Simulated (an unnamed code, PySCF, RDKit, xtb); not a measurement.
**Which structure has the formula [Si2H5O2]+?**

Task: start from the formula [Si2H5O2]+ (charge +1), draw up candidate structures, narrow them down in stages, and characterise the one that lies lowest at 400 K.

Plan: many cheap relaxations first (GFN2-xTB), then density-functional screening, relaxation at B3LYP-D3(BJ)/def2-SVP, vibrations and a final energy. The numbers are computed, not measured.

7 further runs of the same task are left out: 7 set aside as unsound or not needed.

**1. Candidates**

All bonding patterns within simple valence rules are listed by program: one Lewis structure each, at most two rings and one unusual centre or charged pair. O–O, O–halogen and N–halogen bonds and N–N–N chains are not drawn. That gives 28 candidates.

c015 [OH2+][Si]O[SiH3] (triplet); c045 O[SiH+]O[SiH3]; c074 O[SiH2][Si][OH2+] (triplet); c077 O/[SiH]=[SiH]/[OH2+]; c095 O[Si@H]([OH2+])[SiH] (triplet); c100 [OH2+][SiH2]O[SiH]; c113 O[SiH](O)[SiH2+]; c174 [OH2+][SiH2]O[SiH] (triplet); c219 O[SiH2][OH+][SiH]; c251 [OH2+][Si@@H]1O[SiH2]1; c253 O[SiH2]O[SiH2+]; c259 O[Si@@H]1[OH+][SiH2]1; c272 O[Si][SiH2][OH2+]; c295 O=[Si]([OH2+])[SiH3]; c357 O1[SiH2][OH+][SiH2]1; c426 O=[SiH][OH+][SiH3]; c479 O[Si][OH+][SiH3] (triplet); c520 O[Si][OH+][SiH3]; c528 O=[SiH][SiH2][OH2+]; c572 O[Si+](O)[SiH3]; c581 O[Si]([OH2+])=[SiH2]; c679 O[SiH+][SiH2]O; c758 [OH2+][Si]O[SiH3]; c772 O[SiH2][Si][OH2+]; c806 O[Si@H]([OH2+])[SiH]; c830 O/[SiH]=[SiH]\[OH2+]; c872 O[SiH2][OH+][SiH] (triplet); c918 O[Si][SiH2][OH2+] (triplet).

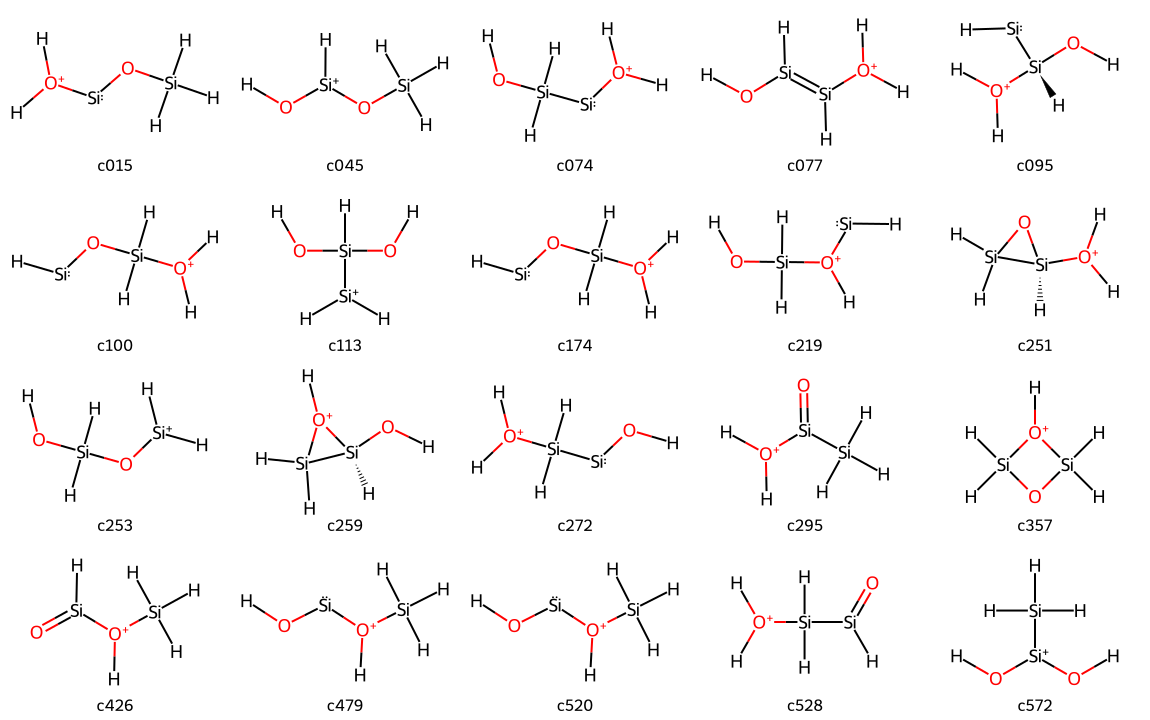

Structural formulas of the candidates (the first 20).

Candidates are built by distance geometry, with a force field where one applies, in up to four conformers (letters a to d). 13 starts with atoms placed at random are added, to find patterns that the rules miss.

**2. Cheap relaxation of all starts**

All 54 starts are relaxed the same way. One of them, c219a (enumerated, embedded by distance geometry and MMFF94), in full:

File start.xyz:

```xyz
9
c219a
O      1.135014     1.988146     0.053854
O     -0.675152     0.011825     0.060388
Si     0.985860     0.322857     0.264211
Si    -0.938095    -1.574855    -0.383868
H      1.984185     2.313874     0.400904
H      1.358903    -0.019292     1.619973
H      1.758272    -0.320861    -0.762761
H     -1.006769     0.658862    -0.608392
H     -1.442852    -1.473899    -1.763906
```

The run is started by

```bash
xtb start.xyz --gfn 2 --opt --chrg 1
```

Log, cut to the lines that bear on the results:

```text
* xtb version 6.7.1
[...]
          :  # basis functions                  33          :
[...]
          :  # electrons                        24          :
[...]
          :  Hamiltonian                  GFN2-xTB          :
[...]
          :  net charge                          1          :
          :  unpaired electrons                  0          :
[...]
   *** convergence criteria satisfied after 13 iterations ***
[...]
   *** GEOMETRY OPTIMIZATION CONVERGED AFTER 25 ITERATIONS ***
[...]
   *** convergence criteria satisfied after 3 iterations ***
[...]
         ::                     SUMMARY                     ::
         :::::::::::::::::::::::::::::::::::::::::::::::::::::
         :: total energy             -13.801685303328 Eh    ::
         :: gradient norm              0.000431950093 Eh/a0 ::
         :: HOMO-LUMO gap              2.674095774384 eV    ::
         ::.................................................::
         :: SCC energy               -13.887382006211 Eh    ::
         :: -> isotropic ES            0.123104514503 Eh    ::
         :: -> anisotropic ES         -0.000521853265 Eh    ::
         :: -> anisotropic XC         -0.017647968801 Eh    ::
         :: -> dispersion             -0.004461905850 Eh    ::
         :: repulsion energy           0.085696702883 Eh    ::
         :: add. restraining           0.000000000000 Eh    ::
         :: total charge               1.000000000000 e     ::
         :::::::::::::::::::::::::::::::::::::::::::::::::::::
[...]
        12        2.0000           -0.5391499             -14.6710 (HOMO)
        13                         -0.4408787             -11.9969 (LUMO)
[...]
          | TOTAL ENERGY              -13.801685303328 Eh   |
          | GRADIENT NORM               0.000431950093 Eh/α |
          | HOMO-LUMO GAP               2.674095774384 eV   |
           -------------------------------------------------
[...]
```

**3. The minima found**

54 of the 54 relaxations converged; 14 ended on a minimum already found. 40 distinct structures remain, the lowest 22 here:

| label | start | SMILES after | spin | energy (kcal/mol) | note |
| --- | --- | --- | --- | --- | --- |
| c253b | drawn and random | [OH][SiH2][O][SiH2] ‡ | singlet | 0.0 |  |
| c253a | drawn | [OH][SiH2][O][SiH2] ‡ | singlet | 0.6 |  |
| c045a | drawn | [OH][SiH][O][SiH3] ‡ | singlet | 1.3 |  |
| c357a | drawn | [O]1[SiH2][OH][SiH2]1 ‡ | singlet | 8.2 |  |
| c426b | drawn | O=[SiH][OH+][SiH3] | singlet | 26.7 |  |
| c426a | drawn | O=[SiH][OH+][SiH3] | singlet | 27.9 |  |
| c679b | drawn and random | O[SiH+][SiH2]O | singlet | 34.9 |  |
| c679c | drawn | O[SiH+][SiH2]O | singlet | 36.6 |  |
| c972 | random | [H][H].[OH][SiH2][O][Si] ‡ | singlet | 36.8 | fell apart |
| c207 | random | [H][H].[OH][SiH2][O][Si] ‡ | singlet | 37.4 | fell apart |
| c572a | drawn | O[Si+](O)[SiH3] | singlet | 38.0 |  |
| c520a | drawn | O[Si][OH+][SiH3] | singlet | 40.7 |  |
| c758a | drawn | [OH2][Si][O][SiH3] ‡ | singlet | 40.7 |  |
| c043 | random | O[Si][OH+][SiH3] | singlet | 42.6 |  |
| c259a | drawn | O[SiH](O)[SiH2+] | singlet | 46.3 | bonds changed |
| c219a | drawn | O[SiH2][OH+][SiH] | singlet | 47.2 |  |
| c113a | drawn | O[SiH](O)[SiH2+] | singlet | 47.3 |  |
| c131 | random | [H][H].[OH][Si][O][SiH2] ‡ | singlet | 50.0 | fell apart |
| c100a | drawn | [OH2+][SiH2]O[SiH] | singlet | 53.2 |  |
| c291 | random | [OH2+][SiH2]O[SiH] | singlet | 54.3 |  |
| c295a | drawn | O=[Si]([OH2+])[SiH3] | singlet | 66.5 |  |
| c528b | drawn | O=[SiH][SiH2][OH2+] | singlet | 67.4 |  |

‡ marks the bonded skeleton alone, with all bonds drawn single: no Lewis structure was assigned that passes a check against the bond lengths.

GFN2-xTB has no spin polarisation, so it can't rank spin states and is rough for open shells.

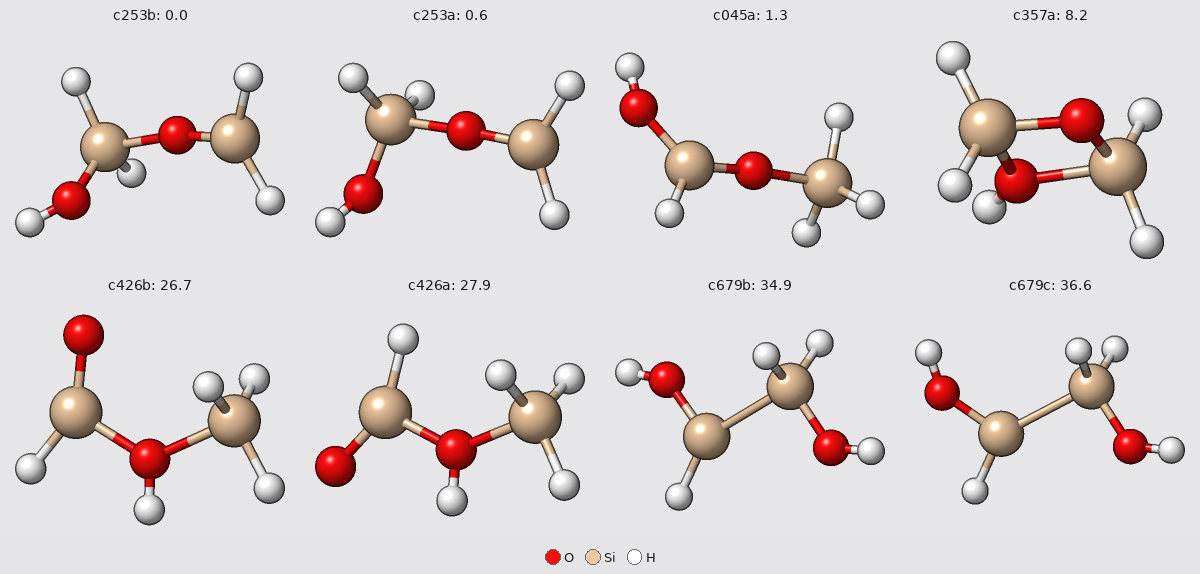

The 8 lowest minima that did not fall apart, with their GFN2-xTB energies in kcal/mol.

**4. Single points on the low minima**

A choice of the minima (the low ones first, few conformers of a pattern, up to a cap) and the lowest that fell apart get a single point at r2SCAN-D4/def2-SVP on the tight-binding geometry, and one at HF/STO-3G for comparison. The lowest singlets are also tried as triplets at the same geometry (label ending in t). The first, c253b:

File input.yaml:

```yaml
crystal:
  periodic: [false, false, false]
  atoms:
    - {symbol: O, position_ang: [-2.339934, -0.737212, 2.699588]}
    - {symbol: O, position_ang: [-0.512779, -0.689758, 0.963578]}
    - {symbol: Si, position_ang: [-0.746239, -0.600048, 2.696419]}
    - {symbol: Si, position_ang: [-0.670458, -0.751220, -0.571538]}
    - {symbol: H, position_ang: [-2.941131, -0.740034, 3.440785]}
    - {symbol: H, position_ang: [-0.031318, -1.779960, 3.140081]}
    - {symbol: H, position_ang: [-0.240566, 0.727304, 2.984943]}
    - {symbol: H, position_ang: [-0.048385, -1.891779, -1.211584]}
    - {symbol: H, position_ang: [-1.400011, 0.314445, -1.232086]}
basis:
  gaussian:
    orbitals: def2-SVP
scf:
  lower_state_search: off
output: {orbitals: {seedname: orbitals}}
total_charge: 1
hamiltonian:
  xc: r2scan
  dispersion: d4
```

The run is started by

```bash
dft run input.yaml --threads 1 --pin off --max-ram 2610MiB --events-out events.jsonl --progress --plain --runs-dir runs
```

Log, cut to the lines that bear on the results:

```text
Warning: RAYON_NUM_THREADS=1 ignored (pool sized by the plan → 1); use --threads N
Functional definition: r2SCAN
  name "r2SCAN"
[...]
968 factors; their error is unknown
[...]
mean field -19913.51751735 eV, -731.8082708956 hartree, gradient 4.7e-6 eV, S^2 0.000000; 0 other end points of the search recorded, 0 dependent functions left out
reference -19913.51752818 eV, -731.8082712938 hartree; 24, 24 occupied and 65, 65 virtual orbitals, 968 factors
Total energy: -19913.55587614 eV, -731.8096805553 hartree
Checks for a lower state left out: stability, starts, cluster_reference, orbital_swaps, neighbouring_geometries, increment
```

It took 4.2 s on 1 thread of Intel Xeon at 2.50GHz (Skylake/Cascade Lake), shared host.

Relative energies in kcal/mol, each column from its lowest structure that stays in one piece:

```csv
label,SMILES,spin,GFN2-xTB,HF/STO-3G,r2SCAN-D4/def2-SVP
c357a,[O]1[SiH2][OH][SiH2]1 ‡,singlet,8.2,0.0,0.0
c045a,[OH][SiH][O][SiH3] ‡,singlet,1.3,41.9,10.2
c253a,[OH][SiH2][O][SiH2] ‡,singlet,0.6,49.7,19.8
c253b,[OH][SiH2][O][SiH2] ‡,singlet,0.0,46.9,20.1
c972,[H][H].[OH][SiH2][O][Si] ‡,singlet,36.8,48.7,38.3
c253at,[OH][SiH2][O][SiH2] ‡,triplet,–,–,121.0
c357at,[O]1[SiH2][OH][SiH2]1 ‡,triplet,–,–,136.2
c045at,[OH][SiH][O][SiH3] ‡,triplet,–,–,151.2
```

‡ marks the bonded skeleton alone, with all bonds drawn single: no Lewis structure was assigned that passes a check against the bond lengths.

**5. A second chance for lost patterns**

Some ordinary bonding patterns rearranged or fell apart under GFN2-xTB. Their starts are relaxed at r2SCAN-D4/def2-SVP instead (label ending in r). The first, c077ar:

File input.yaml:

```yaml
basis:
  gaussian:
    orbitals: def2-SVP
crystal:
  periodic: [false, false, false]
  atoms:
    - {symbol: O, position_ang: [-0.265620, 0.032289, 0.756284]}
    - {symbol: O, position_ang: [1.696565, -0.024606, 2.744753]}
    - {symbol: Si, position_ang: [-0.909192, 1.361903, 1.614341]}
    - {symbol: Si, position_ang: [0.762867, 1.202892, 3.420516]}
    - {symbol: H, position_ang: [-0.682968, -0.153853, -0.096550]}
    - {symbol: H, position_ang: [-0.443766, 2.544435, 0.837074]}
    - {symbol: H, position_ang: [0.015874, 0.532674, 4.498416]}
    - {symbol: H, position_ang: [1.318865, -0.194608, 1.823602]}
    - {symbol: H, position_ang: [1.519248, -0.875336, 3.320806]}
total_charge: 1
hamiltonian:
  xc: {name: r2SCAN}
  dispersion: d4
scf:
  lower_state_search: "off"
relax:
  f_tol: 0.01
output: {orbitals: {seedname: orbitals}}
```

The run is started by

```bash
dft run input.yaml --threads 1 --pin off --max-ram 2610MiB --events-out events.jsonl --progress --plain --runs-dir runs
```

Log, cut to the lines that bear on the results:

```text
Warning: RAYON_NUM_THREADS=1 ignored (pool sized by the plan → 1); use --threads N
[...]
[... 2 set-up lines as earlier in the session ...]
[...]
968 factors; their error is unknown
[...]
mean field -19910.07892003 eV, -731.6819047749 hartree, gradient 3.5e-6 eV, S^2 0.000000; 0 other end points of the search recorded, 0 dependent functions left out
[...]
reference -19910.07892993 eV, -731.6819051388 hartree; 24, 24 occupied and 65, 65 virtual orbitals, 968 factors
[...]
Atom 5 at    -1.318777     2.449680     0.882842 Å, force    -0.000781     0.002810    -0.001619 eV/Å
Atom 6 at     0.259258     0.946571     4.624366 Å, force     0.000725     0.000360    -0.000813 eV/Å
Atom 7 at     1.204823    -0.563801     1.863007 Å, force     0.000215    -0.004134    -0.001395 eV/Å
Atom 8 at     1.295536    -1.156084     3.352976 Å, force    -0.003081    -0.005130     0.002906 eV/Å
Dipole moment:    -0.190933    -0.423813    -0.184582 e Å
Checks for a lower state left out: stability, starts, cluster_reference, orbital_swaps, neighbouring_geometries, increment
```

Wall time 64 s (1 thread of Intel Xeon at 2.50GHz (Skylake/Cascade Lake), shared host).

Energies at r2SCAN-D4/def2-SVP after that relaxation, from the lowest structure of the screen (which was not relaxed at this level):

```csv
label,SMILES,spin,energy (kcal/mol)
c077ar,[OH][SiH][SiH][OH2] ‡,singlet,63.0
c259ar,O[Si@@H]1[OH+][SiH2]1,singlet,28.5
c581ar,O[Si]([OH2+])=[SiH2],singlet,65.3
```

‡ marks the bonded skeleton alone, with all bonds drawn single: no Lewis structure was assigned that passes a check against the bond lengths.

**6. Third filter: density-functional geometries**

3 candidates are relaxed at B3LYP-D3(BJ)/def2-SVP (chosen among the lowest in one piece). The first, c357a:

File input.yaml:

```yaml
crystal:
  periodic: [false, false, false]
  atoms:
    - {symbol: O, position_ang: [-0.910446, 0.785175, 1.778638]}
    - {symbol: O, position_ang: [1.219171, 0.283106, 2.337093]}
    - {symbol: Si, position_ang: [-0.226346, -0.706039, 1.908053]}
    - {symbol: Si, position_ang: [0.286906, 1.843811, 2.142757]}
    - {symbol: H, position_ang: [0.075887, -1.281871, 0.620499]}
    - {symbol: H, position_ang: [-0.603595, -1.376788, 3.128094]}
    - {symbol: H, position_ang: [2.129743, 0.063950, 2.575692]}
    - {symbol: H, position_ang: [0.176904, 2.370993, 3.481008]}
    - {symbol: H, position_ang: [0.859350, 2.464560, 0.973438]}
basis:
  gaussian:
    orbitals: def2-SVP
total_charge: 1
hamiltonian:
  xc: {name: B3LYP}
  dispersion: d3bj
scf:
  lower_state_search: off
relax:
  f_tol: 0.003
```

The run is started by

```bash
dft run input.yaml --threads 1 --pin off --max-ram 2610MiB --events-out events.jsonl --progress --plain --runs-dir runs
```

Log, cut to the lines that bear on the results:

```text
Warning: RAYON_NUM_THREADS=1 ignored (pool sized by the plan → 1); use --threads N
[...]
Functional definition: B3LYP
  name "B3LYP"
[...]
887 factors; integrals over basis functions are off by at most 5.0e-4 eV
[...]
mean field -19918.97355071 eV, -732.0087764235 hartree, gradient 4.9e-6 eV, S^2 0.000000; 0 other end points of the search recorded, 0 dependent functions left out
[...]
Atom 5 at    -0.628257    -1.504559     3.078431 Å, force    -0.000019    -0.000026    -0.000097 eV/Å
Atom 6 at     2.164192     0.066547     2.585452 Å, force     0.000680    -0.000083     0.000207 eV/Å
Atom 7 at     0.208410     2.501040     3.455898 Å, force     0.000015    -0.000008    -0.000031 eV/Å
Atom 8 at     0.869512     2.592525     1.019496 Å, force    -0.000008    -0.000037    -0.000003 eV/Å
Dipole moment:     0.649852    -0.151822     0.170565 e Å
Checks for a lower state left out: stability, starts, cluster_reference, orbital_swaps, neighbouring_geometries, increment
```

Run time: 32 s. Hardware: 1 thread of Intel Xeon at 2.50GHz (Skylake/Cascade Lake), shared host.

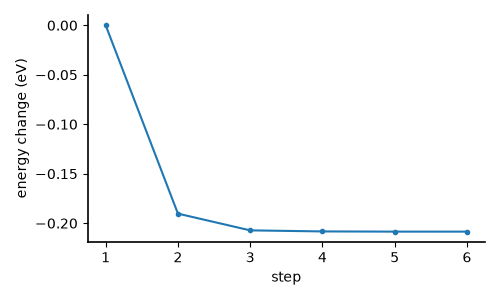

Energy along the run, all evaluated steps.

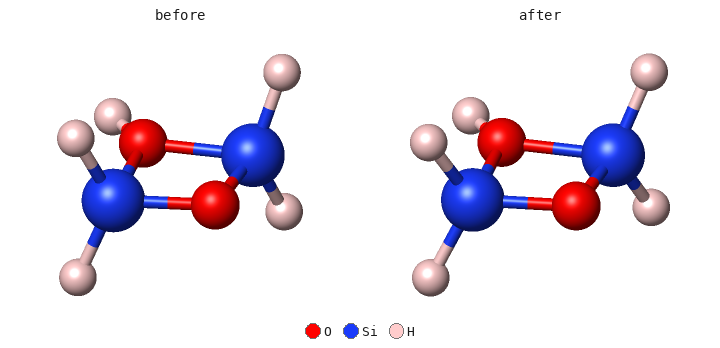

Before and after, at one scale.

After the run. Bond lengths: O1–Si3 1.669 Å, O2–Si3 1.834 Å, O1–Si4 1.669 Å, O2–Si4 1.834 Å, Si3–H5 1.470 Å, Si3–H6 1.470 Å, O2–H7 0.974 Å, Si4–H8 1.470 Å, Si4–H9 1.470 Å. Some angles: O1–Si3–O2 82.9°, Si3–O1–Si4 103.2°, Si3–O2–Si4 91.0°, O1–Si4–O2 82.9°, O1–Si3–H5 116.0°, O1–Si3–H6 116.0°, O2–Si3–H5 108.5°, O2–Si3–H6 108.5°, Si3–O2–H7 134.5°, Si4–O2–H7 134.5°.

(Continued in part 2 of 3.)
